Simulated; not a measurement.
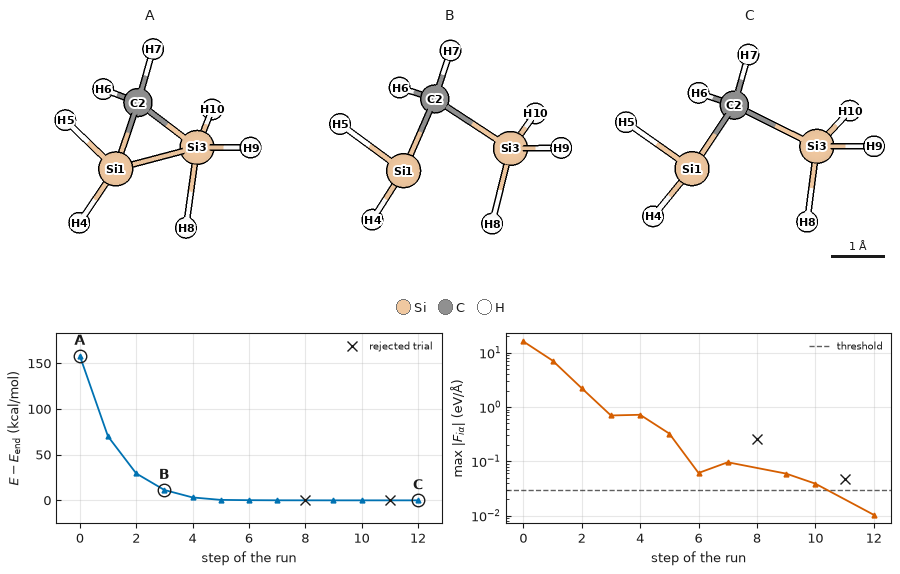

Frames of a relaxation of CH$_{7}$Si$_{2}$ (charge −1), marked on the history of the run. A ball-and-stick model, seen at a tilt.

Theory: RKS PBE-D4/def2-SVPD.

Input
```yaml
crystal:
  periodic: [false, false, false]
  atoms:
    - {symbol: Si, position_ang: [-1.334255, 0.634418, 0.003679]}
    - {symbol: C, position_ang: [0.420137, 0.427021, -0.406836]}
    - {symbol: Si, position_ang: [0.480419, -0.525890, 0.701205]}
    - {symbol: H, position_ang: [-1.811683, -0.776691, -0.728933]}
    - {symbol: H, position_ang: [-1.093456, 1.354582, -1.098455]}
    - {symbol: H, position_ang: [0.806241, -0.054787, -1.403746]}
    - {symbol: H, position_ang: [1.012855, 1.439066, -0.239889]}
    - {symbol: H, position_ang: [-0.491792, -1.813580, 0.770660]}
    - {symbol: H, position_ang: [0.299560, 0.271898, 2.039326]}
    - {symbol: H, position_ang: [1.711975, -0.956039, 0.362989]}
basis:
  gaussian: {orbitals: def2-SVPD}
total_charge: -1
hamiltonian: {xc: pbe, dispersion: d4}
relax: {f_tol: 0.03, max_steps: 250}
```

Run as
```bash
dft run in.yaml --threads 2 --pin off --events-out ev --progress --plain --max-ram 4352MiB
```

> Describe the path.

The atom that moves furthest after the best rigid fit is H5 (0.87 Å). By element the largest moves are H 0.87 Å, Si 0.50 Å, C 0.09 Å. Among the contacts that change: Si1–Si3 2.264 → 3.144 Å, C2–Si3 1.463 → 1.865 Å, Si1–H5 1.338 → 1.563 Å, Si1–C2 1.814 → 2.015 Å. Among the angles between lasting bonds that change: C2–Si1–H5 72.6° → 95.7°, C2–Si3–H10 93.2° → 115.0°, Si1–C2–Si3 86.7° → 108.2°. The energy falls by 158.2 kcal/mol in 10 accepted moves (12 points after the start). Largest force component: 16 eV/Å at the start, 0.01 eV/Å at the end. The line search rejected the trial steps at points 8, 11 of the run, counted from 0. From step 0 to 3: H5 moves most (0.58 Å), energy −146.9 kcal/mol. From step 3 to 12: H4 moves most (0.42 Å), energy −11.4 kcal/mol.

A run of the calculation behind this (10 atoms in its input) took 29 s of wall time on 2 threads of Arm Neoverse V2. The host was shared, so the time is rough. The program was a development build.
